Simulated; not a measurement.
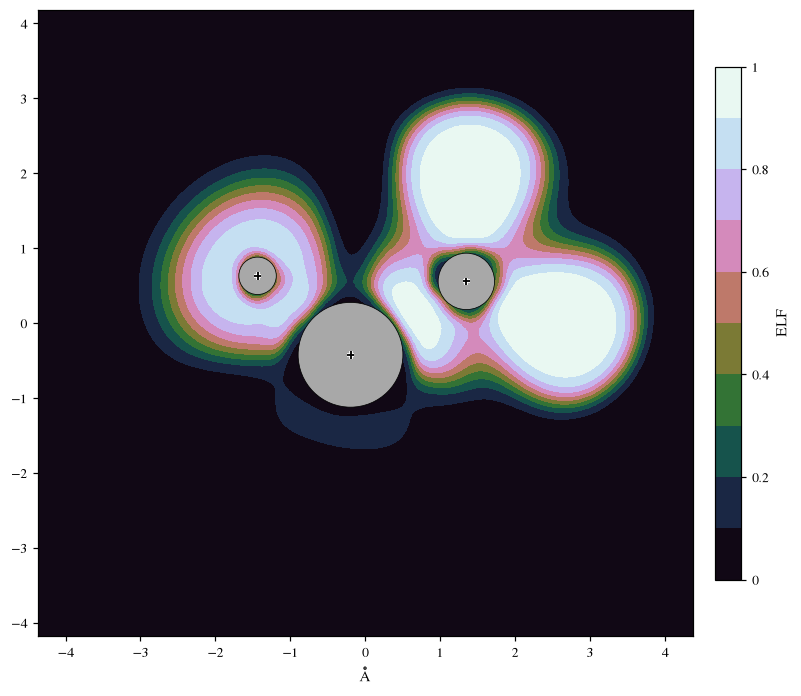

The ELF on a plane through atoms (crosses mark nuclei in the plane; grey discs cover the cores).

Theory: isolated molecule in a Gaussian basis; Kohn-Sham density functional theory, functional PBE0.

Candidates:
A. CH4FO2Si (SMILES [CH2][Si](O)(O)F) (doublet)
B. C2H3GeN

Q: Which system is this?

A: Candidate A: CH4FO2Si on the plane of atoms C1, Si5 and F2, which holds C, F and Si. Si–F (1.63 Å): the ELF peaks at about 0.85 in the valence shell of F, 0.6 Å from its nucleus, and is about 0.55 at the midpoint. C–Si (1.83 Å): the ELF peaks at about 0.95 between the atoms: a covalent bond.

Timing: of two timed runs behind this (inputs of 7 to 9 atoms), the shorter took 4.5 s of wall time and the longer 8.7 s, on 2 threads of Arm Neoverse V2. The hosts were shared with other jobs. The program was a development build.
